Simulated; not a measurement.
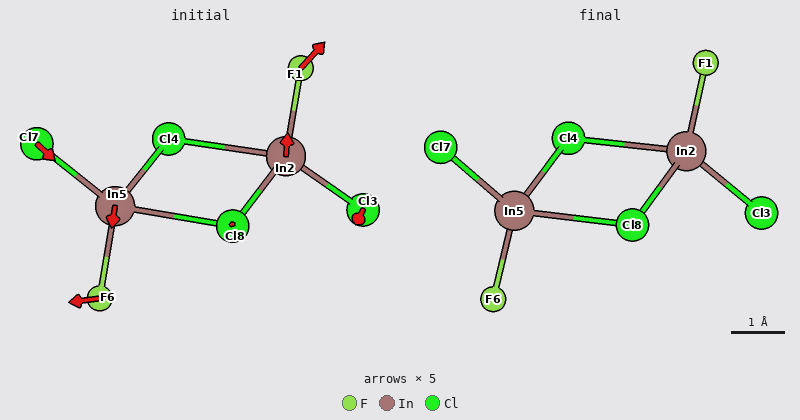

The structure of In₂Cl₄F₂ before (left) and after (right) a relaxation, at one scale. The red arrows give the displacements, magnified 5 times.

Style: ball-and-stick. Shown at a tilt.

The start comes from GFN2-xTB.

These are results of an electronic-structure code, RKS PBE0-D4/def2-TZVP, not measurements.

Input file:
```yaml
crystal:
  periodic: [false, false, false]
  atoms:
    - {symbol: F, position_ang: [2.695120, -0.842290, 0.818680]}
    - {symbol: In, position_ang: [0.865500, -1.459130, 0.456560]}
    - {symbol: Cl, position_ang: [0.112650, -3.591650, 0.577190]}
    - {symbol: Cl, position_ang: [0.332870, -0.319910, -1.675510]}
    - {symbol: In, position_ang: [-0.869930, 1.459280, -0.442800]}
    - {symbol: F, position_ang: [-2.751450, 0.939900, -0.664810]}
    - {symbol: Cl, position_ang: [0.004680, 3.527790, -0.750350]}
    - {symbol: Cl, position_ang: [-0.389440, 0.286000, 1.681040]}
basis:
  gaussian: {orbitals: def2-TZVP}
hamiltonian: {xc: pbe0, dispersion: d4}
relax: {f_tol: 0.005, max_steps: 150}
```

Launched with:
```bash
dft run in.yaml --threads 2 --pin off --events-out ev --progress --plain --max-ram 20480MiB --backend cuda --devices 0, --max-vram 18GiB
```

Question: Describe what moved and what it gained.

Answer: Over 5 geometry steps the energy falls by 1.51 kcal/mol. The largest force component goes from 0.98 to 0.0046 eV/Å. F1 moves most after the best rigid fit: 0.16 Å. By element the largest moves are F 0.16 Å, Cl 0.12 Å, In 0.11 Å. Among the contacts that change: F1–In2 1.964 → 1.924 Å, In2–Cl8 2.474 → 2.493 Å, In2–Cl3 2.265 → 2.283 Å, Cl4–In5 2.476 → 2.493 Å. Among the angles between lasting bonds that change: F6–In5–Cl8 99.1° → 105.6°, F1–In2–Cl8 99.2° → 105.5°, Cl7–In5–Cl8 118.3° → 112.3°.

Run time: the PBE0-D4/def2-TZVP relaxation behind this (8 atoms in its input) took 15 s of wall time on one NVIDIA H100 GPU, with 2 threads of AMD EPYC 7R13. The host and GPU were shared, so the time is rough. The program was a development build.
